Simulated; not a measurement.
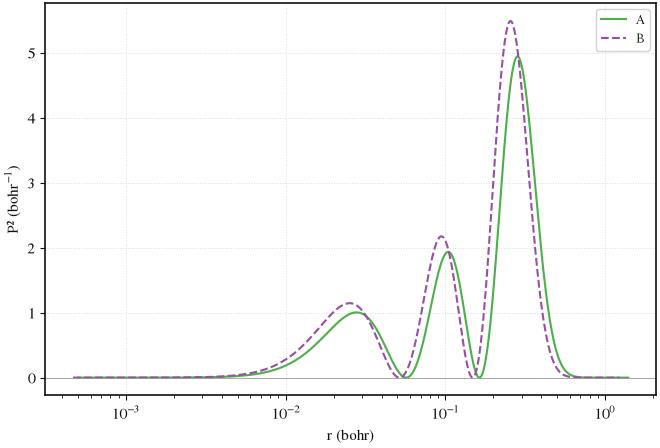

Two nuclei with the same 44 electrons, [Kr] 4d8 (4d3/2: 4, 4d5/2: 4), were computed: Fm⁵⁶⁺; Hs⁶⁴⁺. Computed with the in-house radial solver: Dirac Kohn-Sham, PBEsol, spin-unpolarised, spherical densities, finite nucleus.

The plot shows P² of the 4p3/2 orbital in both runs (large components where relativistic).

Q: Which curve belongs to which run?

Answer: A is Fm⁵⁶⁺ (⟨r⟩ = 0.287 bohr, eigenvalue −3887 eV); B is Hs⁶⁴⁺ (⟨r⟩ = 0.258 bohr, eigenvalue −4918 eV). The larger nuclear charge pulls the orbital in.

Cost: two timed runs behind this took 0.11 s of wall time each, on one thread (processor not recorded).
